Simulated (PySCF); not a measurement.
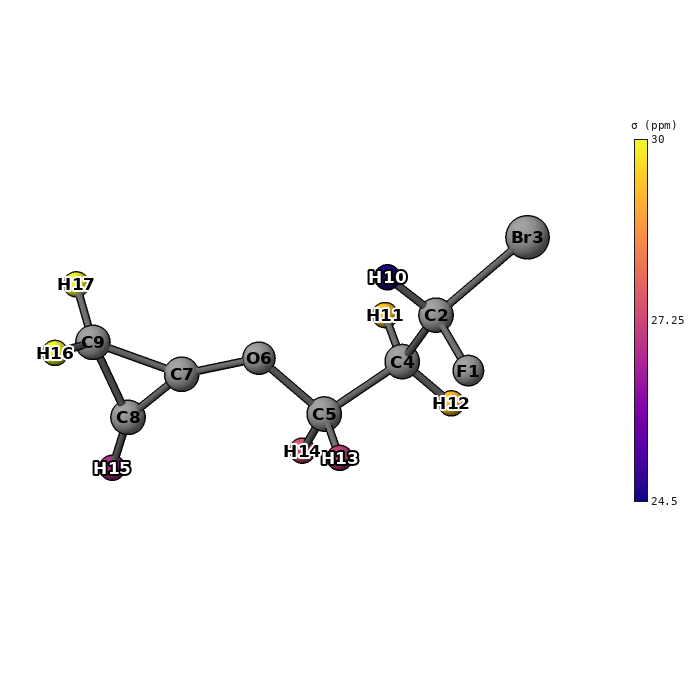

Atoms are coloured by their isotropic NMR shieldings (H only, the others grey). Computed geometry: GFN2-xTB optimisation. No frequency run is at hand to confirm it as a minimum. Method: GIAO PBE0/pcSseg-1 NMR shielding, non-relativistic, gas phase (PySCF 2.14.0).

Give the isotropic NMR shieldings of the H atoms atom by atom.

```tsv
atom	σ (ppm)
H10	24.60
H11	29.29
H12	29.25
H13	27.13
H14	27.56
H15	26.81
H16	29.93
H17	29.94
```

The geometry is semi-empirical. Around Br such bond lengths and angles can be off by a tenth of an ångström or more and by several degrees, and values that hang on the shape move with them.

The PBE0/pcSseg-1 NMR shielding run behind this (17 atoms in its input) took 81 s (wall time) on one thread of Arm Neoverse N1, with a peak memory of 1 GiB. The host was shared, so the time is rough.
